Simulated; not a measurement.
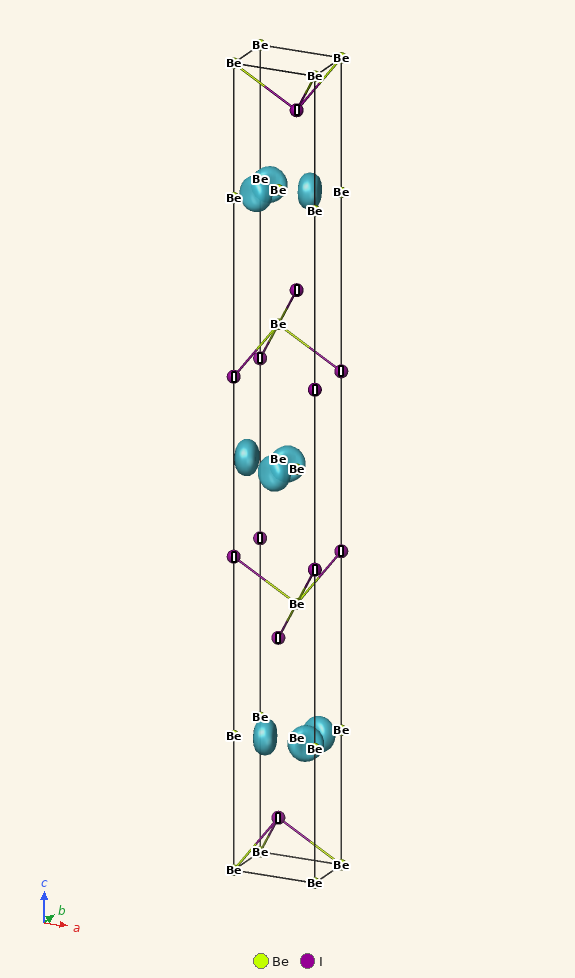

*Be3I2. Isosurface of the ELF at 0.9 (cyan), seen slightly off an axis. Only the valence region is drawn (cores and ρ < 0.01 e/Å³ removed). Sticks mark near contacts.*

Space group R-3m; started from the tetradymite_166 prototype, which need not be the ambient phase.

Theory: DFT PBE, scalar-relativistic, plane waves, PAW.

In a PAW calculation such maps are meaningful between the atoms, not at the nuclei.

Input file:

```
crystal:
  lattice:
    - [1.9063973945, 1.1006590489, 9.2549430069]
    - [-1.9063973945, 1.1006590489, 9.2549430069]
    - [0.0, -2.2013180978, 9.2549430069]
  atoms:
    - { symbol: Be, position: [0.0, 0.0, 0.0] }
    - { symbol: Be, position: [0.1674256511, 0.1674256511, 0.1674256511] }
    - { symbol: Be, position: [0.8325743489, 0.8325743489, 0.8325743489] }
    - { symbol: I, position: [0.3885348632, 0.3885348632, 0.3885348632] }
    - { symbol: I, position: [0.6114651368, 0.6114651368, 0.6114651368] }
basis:
  ecutwfc: 420
kpoints:
  mp_grid: { grid: [12, 12, 12] }
hamiltonian:
  xc: pbe
scf:
  occupations: { method: gaussian, width: 0.1 }
output:
  forces: true
  stress: true
  eigenvalues: true
  write_density: true
  write_potential: true
  elf: true
  volumetric_format: npy
relax:
  adjacent_minimum: "off"
  f_tol: 0.01
  max_steps: 80
  cell: { stress_tol: 0.05 }
```

Run with:

```sh
dft run input.yaml --threads 1 --pin off --max-ram 2560MiB --backend cpu --events-out ev --progress --plain --runs-dir out
```

Below, planes, directions and counts refer to the conventional cell (a = 3.81 Å, b = 3.81 Å, c = 27.78 Å, α = 90.00°, β = 90.00°, γ = 120.00°).

The fields are those of the relaxed geometry.

Q: Identify the bonds, lone pairs and shells in this picture.

A: At this value the surface marks out nine regions between bonded Be–Be atoms, counted in one cell of 15 atoms. Any copies at cell faces, edges or corners count once.

Values along some short contacts:
Be–I (2.68 Å): the ELF peaks at about 0.80 between the atoms.

Timing: the PBE cell relaxation behind this (5 atoms in its input) needed 84 s of wall time on one thread of Intel Xeon 6975P-C (Granite Rapids), with a peak memory of 0.72 GiB. The host was shared, so the time is rough. The program was a development build.
